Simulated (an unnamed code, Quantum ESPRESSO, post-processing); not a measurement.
# Sc(0001), 4 layers against a metal electrode, part 4 of 6

How does the Fermi level of Sc(0001), 4 layers move as charge is added against a counter-electrode?

Quantum ESPRESSO 7.5; plane-wave DFT, PBE, GBRV ultrasoft pseudopotentials; geometry by the unnamed code with PAW datasets.

So far. Step 5 (Self-consistent run): The electrode's potential over the Fermi level goes from 2.347 to 3.521 eV, the far face's from 3.586 to 3.586 eV. Step 6 (Ground state: charge 0.0142 e): The electrode's potential over the Fermi level goes from 3.521 to 4.746 eV, the far face's from 3.586 to 3.584 eV.

### Step 7. SCF with pw.x: charge 0.0285 e

Input file q4.in:

```
&control
  prefix = 'q4'
  outdir = './out'
  pseudo_dir = './pseudo'
  calculation = 'scf'
  tprnfor = .true.
/
&system
  ibrav = 0
  nat = 4
  ntyp = 1
  ecutwfc = 40
  ecutrho = 200
  occupations = 'smearing'
  smearing = 'mv'
  degauss = 0.02
  assume_isolated = 'esm'
  esm_bc = 'bc3'
  tot_charge = 0.0285
/
&electrons
  conv_thr = 1e-08
  mixing_beta = 0.4
  electron_maxstep = 120
  mixing_mode = 'local-TF'
  startingpot = 'file'
/
ATOMIC_SPECIES
  Sc  44.9559  sc_pbe_v1.uspp.F.UPF
CELL_PARAMETERS angstrom
  3.30999999998470 0.00000000000000 0.00000000000000
  1.65499999999235 2.86654408651325 0.00000000000000
  0.00000000000000 0.00000000000000 22.91421000000000
ATOMIC_POSITIONS crystal
  Sc  0.666666666667 0.666666666667 -0.147608591076
  Sc  0.000000000000 0.000000000000 -0.032480467576
  Sc  0.666666666667 0.666666666667 0.081789807884
  Sc  -0.000000000000 0.000000000000 0.191249633032
K_POINTS automatic
  12 12 1 0 0 0
```

Command:

```bash
> cp -r out/q3.save out/q4.save
> OMP_NUM_THREADS=1 mpirun -n 4 pw.x -nk 4 -in q4.in > q4.out
```

The log of the run:

```text
[banner, memory and clock lines left out]
Program PWSCF v.7.5 starts
[...]
Message from routine setup:
[...]
number of electrons       =        43.97
     number of Kohn-Sham states=           26
     kinetic-energy cutoff     =      40.0000  Ry
     charge density cutoff     =     200.0000  Ry
[...]
number of k points=    19  Marzari-Vanderbilt smearing, width (Ry)=  0.0200
[...]
Dense  grid:    70041 G-vectors     FFT dimensions: (  30,  30, 200)
[...]
The initial density is read from file :
[...]
negative rho (up, down):  7.729E-04 0.000E+00
     Starting wfcs are   52 randomized atomic wfcs
[...]
negative rho (up, down):  3.149E-03 0.000E+00
[...]
estimated scf accuracy    <       6.66951478 Ry
[...]
negative rho (up, down):  1.881E-03 0.000E+00
[...]
estimated scf accuracy    <       0.72507137 Ry
[...]
negative rho (up, down):  7.239E-04 0.000E+00
[...]
estimated scf accuracy    <       0.10342463 Ry
[...]
negative rho (up, down):  6.404E-04 0.000E+00
[...]
estimated scf accuracy    <       0.01353891 Ry
[...]
negative rho (up, down):  6.317E-04 0.000E+00
[...]
estimated scf accuracy    <       0.29597349 Ry
[...]
negative rho (up, down):  7.756E-04 0.000E+00
[...]
estimated scf accuracy    <       0.32343879 Ry
[...]
negative rho (up, down):  8.990E-04 0.000E+00
[...]
estimated scf accuracy    <       0.08993268 Ry
[...]
negative rho (up, down):  1.194E-04 0.000E+00
[...]
estimated scf accuracy    <       0.10196623 Ry
[...]
negative rho (up, down):  7.166E-05 0.000E+00
[...]
estimated scf accuracy    <       0.07252327 Ry
[...]
negative rho (up, down):  9.658E-05 0.000E+00
[...]
estimated scf accuracy    <       0.12422857 Ry
[...]
negative rho (up, down):  6.442E-05 0.000E+00
[...]
estimated scf accuracy    <       0.08345951 Ry
[...]
negative rho (up, down):  5.779E-05 0.000E+00
[...]
estimated scf accuracy    <       0.09070483 Ry
[...]
negative rho (up, down):  8.021E-04 0.000E+00
[...]
estimated scf accuracy    <       0.00000107 Ry
[...]
negative rho (up, down):  8.050E-04 0.000E+00
[...]
estimated scf accuracy    <       0.00000105 Ry
[...]
negative rho (up, down):  7.986E-04 0.000E+00
[...]
estimated scf accuracy    <       0.00000114 Ry
[...]
negative rho (up, down):  7.769E-04 0.000E+00
[...]
estimated scf accuracy    <       0.00000111 Ry
[...]
negative rho (up, down):  8.016E-04 0.000E+00
[...]
estimated scf accuracy    <       0.00000180 Ry
[...]
negative rho (up, down):  8.040E-04 0.000E+00
[...]
estimated scf accuracy    <       0.00000024 Ry
[...]
negative rho (up, down):  8.119E-04 0.000E+00
[...]
estimated scf accuracy    <       0.00000006 Ry
[...]
negative rho (up, down):  8.087E-04 0.000E+00
[...]
estimated scf accuracy    <       0.00000028 Ry
[...]
negative rho (up, down):  8.115E-04 0.000E+00
[...]
estimated scf accuracy    <       0.00000001 Ry
[...]
negative rho (up, down):  8.149E-04 0.000E+00
[...]
the Fermi energy is    -6.0245 ev
!    total energy              =    -377.17446101 Ry
     estimated scf accuracy    <          2.5E-09 Ry
     smearing contrib. (-TS)   =      -0.00498462 Ry
     internal energy E=F+TS    =    -377.16947639 Ry
[...]
one-electron contribution =  -25209.64168217 Ry
     hartree contribution      =   12587.25647640 Ry
     xc contribution           =     -53.15033516 Ry
     ewald contribution        =   12298.36606454 Ry
     convergence has been achieved in  47 iterations
     negative rho (up, down):  8.149E-04 0.000E+00
[...]
Total force =     0.013365     Total SCF correction =     0.000223
[...]
```

This step gave:

| Item | Value |
| --- | --- |
| Fermi energy | -6.024 eV |
| vacuum line at the lower end of the cell, over the Fermi level | 3.588 eV |
| slope of the potential above | 0.5450 eV/Å |
| vacuum line at the upper end of the cell, over the Fermi level | 6.025 eV |

The electrode's potential over the Fermi level goes from 4.746 to 6.025 eV, the far face's from 3.584 to 3.588 eV.

### Step 8. Self-consistent run: charge 0.0569 e

q5.in is the input of step 7 with these lines changed:

```diff
@@ -1,3 +1,3 @@
 &control
-  prefix = 'q4'
+  prefix = 'q5'
   outdir = './out'
@@ -18,3 +18,3 @@
   esm_bc = 'bc3'
-  tot_charge = 0.0285
+  tot_charge = 0.0569
 /
```

Command:

```bash
> cp -r out/q4.save out/q5.save
> OMP_NUM_THREADS=1 mpirun -n 4 pw.x -nk 4 -in q5.in > q5.out
```

The log of the run:

```text
[banner, memory and clock lines left out]
Program PWSCF v.7.5 starts
[...]
Message from routine setup:
[...]
number of electrons       =        43.94
     number of Kohn-Sham states=           26
     kinetic-energy cutoff     =      40.0000  Ry
     charge density cutoff     =     200.0000  Ry
[...]
number of k points=    19  Marzari-Vanderbilt smearing, width (Ry)=  0.0200
[...]
Dense  grid:    70041 G-vectors     FFT dimensions: (  30,  30, 200)
[...]
The initial density is read from file :
[...]
negative rho (up, down):  8.144E-04 0.000E+00
     Starting wfcs are   52 randomized atomic wfcs
[...]
negative rho (up, down):  4.969E-03 0.000E+00
[...]
estimated scf accuracy    <      16.98217422 Ry
[...]
negative rho (up, down):  3.158E-03 0.000E+00
[...]
estimated scf accuracy    <       1.12729606 Ry
[...]
negative rho (up, down):  1.731E-03 0.000E+00
[...]
estimated scf accuracy    <       0.49399654 Ry
[...]
negative rho (up, down):  1.586E-03 0.000E+00
[...]
estimated scf accuracy    <       0.23826419 Ry
[...]
negative rho (up, down):  1.674E-03 0.000E+00
[...]
estimated scf accuracy    <       6.13060269 Ry
[...]
negative rho (up, down):  1.335E-03 0.000E+00
[...]
estimated scf accuracy    <       0.68789999 Ry
[...]
negative rho (up, down):  1.011E-03 0.000E+00
[...]
estimated scf accuracy    <       3.93367414 Ry
[...]
negative rho (up, down):  1.612E-04 0.000E+00
[...]
estimated scf accuracy    <       1.97684194 Ry
[...]
negative rho (up, down):  5.781E-05 0.000E+00
[...]
estimated scf accuracy    <       0.96698005 Ry
[...]
negative rho (up, down):  2.928E-05 0.000E+00
[...]
estimated scf accuracy    <       0.14894230 Ry
[...]
negative rho (up, down):  1.722E-05 0.000E+00
[...]
estimated scf accuracy    <       0.32334376 Ry
[...]
negative rho (up, down):  1.187E-05 0.000E+00
[...]
estimated scf accuracy    <       0.05211801 Ry
[...]
negative rho (up, down):  2.666E-05 0.000E+00
[...]
estimated scf accuracy    <       0.05633360 Ry
[...]
negative rho (up, down):  2.579E-05 0.000E+00
[...]
estimated scf accuracy    <       0.07393444 Ry
[...]
negative rho (up, down):  5.388E-05 0.000E+00
[...]
estimated scf accuracy    <       0.01126557 Ry
[...]
negative rho (up, down):  9.335E-05 0.000E+00
[...]
estimated scf accuracy    <       0.01226763 Ry
[...]
negative rho (up, down):  7.212E-05 0.000E+00
[...]
estimated scf accuracy    <       0.00782586 Ry
[...]
negative rho (up, down):  8.255E-05 0.000E+00
[...]
estimated scf accuracy    <       0.00502215 Ry
[...]
negative rho (up, down):  7.199E-05 0.000E+00
[...]
estimated scf accuracy    <       0.00900515 Ry
[...]
negative rho (up, down):  5.988E-05 0.000E+00
[...]
estimated scf accuracy    <       0.00935268 Ry
[...]
negative rho (up, down):  7.468E-05 0.000E+00
[...]
estimated scf accuracy    <       0.00103074 Ry
[...]
negative rho (up, down):  1.285E-04 0.000E+00
[...]
estimated scf accuracy    <       0.00010712 Ry
[...]
negative rho (up, down):  1.484E-04 0.000E+00
[...]
estimated scf accuracy    <       0.00033328 Ry
[...]
negative rho (up, down):  3.315E-04 0.000E+00
[...]
estimated scf accuracy    <       0.00007007 Ry
[...]
negative rho (up, down):  3.496E-04 0.000E+00
[...]
estimated scf accuracy    <       0.00077976 Ry
[...]
negative rho (up, down):  5.194E-04 0.000E+00
[...]
estimated scf accuracy    <       0.00036691 Ry
[...]
negative rho (up, down):  7.492E-04 0.000E+00
[...]
estimated scf accuracy    <       0.00012822 Ry
[...]
negative rho (up, down):  7.761E-04 0.000E+00
[...]
estimated scf accuracy    <       0.00002236 Ry
[...]
negative rho (up, down):  7.729E-04 0.000E+00
[...]
estimated scf accuracy    <       0.00002797 Ry
[...]
negative rho (up, down):  7.727E-04 0.000E+00
[...]
estimated scf accuracy    <       0.00001905 Ry
[...]
negative rho (up, down):  7.843E-04 0.000E+00
[...]
estimated scf accuracy    <       0.00001970 Ry
[...]
negative rho (up, down):  8.032E-04 0.000E+00
[...]
estimated scf accuracy    <       0.00000661 Ry
[...]
negative rho (up, down):  7.821E-04 0.000E+00
[...]
estimated scf accuracy    <       0.00000221 Ry
[...]
negative rho (up, down):  7.943E-04 0.000E+00
[...]
estimated scf accuracy    <       0.00000051 Ry
[...]
negative rho (up, down):  7.741E-04 0.000E+00
[...]
estimated scf accuracy    <       0.00000428 Ry
[...]
negative rho (up, down):  7.915E-04 0.000E+00
[...]
estimated scf accuracy    <       0.00000073 Ry
[...]
negative rho (up, down):  8.236E-04 0.000E+00
[...]
estimated scf accuracy    <       0.00000445 Ry
[...]
negative rho (up, down):  8.313E-04 0.000E+00
[...]
estimated scf accuracy    <       0.00000023 Ry
[...]
negative rho (up, down):  8.473E-04 0.000E+00
[...]
estimated scf accuracy    <       0.00000008 Ry
[...]
negative rho (up, down):  8.642E-04 0.000E+00
[...]
estimated scf accuracy    <       0.00000002 Ry
[...]
negative rho (up, down):  8.656E-04 0.000E+00
[...]
estimated scf accuracy    <       0.00000001 Ry
[...]
negative rho (up, down):  8.759E-04 0.000E+00
[...]
the Fermi energy is    -8.6748 ev
!    total energy              =    -377.15913452 Ry
     estimated scf accuracy    <          8.6E-09 Ry
     smearing contrib. (-TS)   =      -0.00469848 Ry
     internal energy E=F+TS    =    -377.15443603 Ry
[...]
one-electron contribution =  -25201.05263435 Ry
     hartree contribution      =   12578.67514747 Ry
     xc contribution           =     -53.14301369 Ry
     ewald contribution        =   12298.36606454 Ry
     convergence has been achieved in  42 iterations
     negative rho (up, down):  8.759E-04 0.000E+00
[...]
Total force =     0.013416     Total SCF correction =     0.000462
[...]
```

Numbers from this step:

* Fermi energy: -8.675 eV
* vacuum line at the lower end of the cell, over the Fermi level: 3.584 eV
* slope of the potential above: 1.088 eV/Å
* vacuum line at the upper end of the cell, over the Fermi level: 8.677 eV

The electrode's potential over the Fermi level goes from 6.025 to 8.677 eV, the far face's from 3.588 to 3.584 eV.

Gauss's law asks for a slope of 180.95 q/A = 1.085 eV/Å in the gap; the run gives 1.088.

Each curve counts from the Fermi level of its own run.

The potential energy (potential at -0.0285 e) oscillates, so the rows of the table below give means over windows of 2.63 Å about each position, cut where the curve ends. Its maxima inside the range that stand out by 2 % of the span (Å: eV): -2.1: 0.933, 0.6: 0.676, 3.1: 0.414, 7.1: 3.26. Its minima: -3.4: -12.8, -0.7: -12.4, 1.8: -12.3, 4.3: -12.7.

The runs together. Potential energy against z; means over each step:

| z (Å) | potential at -0.0285 e (eV) | potential at -0.0142 e (eV) | potential at 0 e (eV) | potential at 0.0142 e (eV) | potential at 0.0285 e (eV) | potential at 0.0569 e (eV) |
| --- | --- | --- | --- | --- | --- | --- |
| -10.15 | 3.58 | 3.59 | 3.59 | 3.58 | 3.59 | 3.58 |
| -7.52 | 3.55 | 3.56 | 3.56 | 3.56 | 3.56 | 3.56 |
| -4.89 | -0.480 | -0.473 | -0.473 | -0.475 | -0.470 | -0.475 |
| -2.26 | -5.13 | -5.13 | -5.13 | -5.13 | -5.12 | -5.13 |
| 0.37 | -5.24 | -5.24 | -5.24 | -5.24 | -5.24 | -5.24 |
| 3.00 | -5.74 | -5.75 | -5.75 | -5.75 | -5.75 | -5.75 |
| 5.63 | -1.97 | -2.00 | -2.02 | -2.04 | -2.05 | -2.06 |
| 8.26 | 2.87 | 3.15 | 3.48 | 3.85 | 4.27 | 5.20 |
| 10.89 | 1.78 | 2.62 | 3.52 | 4.48 | 5.48 | 7.59 |

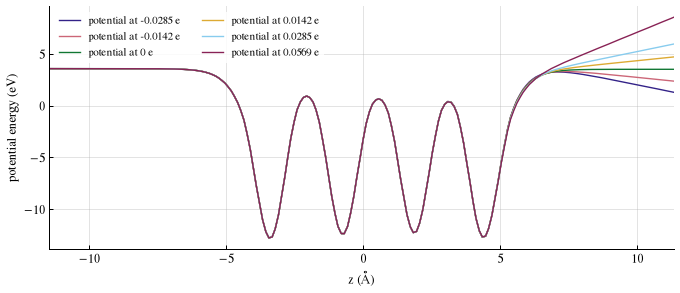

Potential energy against z.

### Step 9. Potential against charge, and the capacitance

This step gave:

* mean capacitance (straight-line fit): 1.932 μF/cm²
* effective gap ε₀/C: 4.582 Å

Electrode's potential less the Fermi level against charge of the slab:

| charge of the slab (1e13 e/cm²) | electrode's potential less the Fermi level (eV) |
| --- | --- |
| -3.00 | 1.24 |
| -1.50 | 2.35 |
| 0.00 | 3.52 |
| 1.50 | 4.75 |
| 3.00 | 6.03 |
| 6.00 | 8.68 |

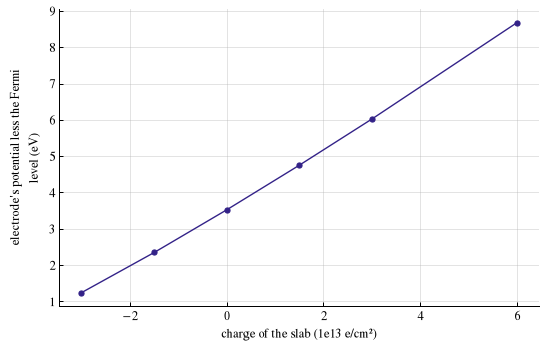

Electrode's potential less the Fermi level against charge of the slab.

Table of differential capacitance by charge of the slab:

| charge of the slab (1e13 e/cm²) | differential capacitance (μF/cm²) |
| --- | --- |
| -2.25 | 2.17 |
| -0.75 | 2.04 |
| 0.75 | 1.96 |
| 2.25 | 1.89 |
| 4.50 | 1.81 |

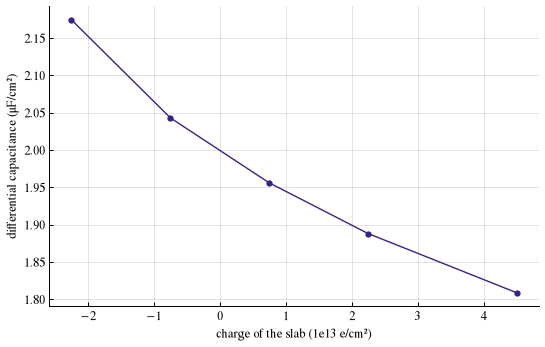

Differential capacitance, plotted against charge of the slab.

[end of part 4 of 6]

[Logs are printed without paths, hosts, clocks, repeated set-up lines and the standing remarks that a program may print on its own settings, such as how far it seeks lower states.]

[Hosts, paths, dates, database ids (printed as entryN), source tags and the programs' standing remarks are cut or masked in the printed files.]

[Maps of the electrostatic potential energy from the unnamed code leave out the sawtooth potential of an applied field or a dipole correction, so their vacuum need not be flat; planar profiles and work functions include it.]
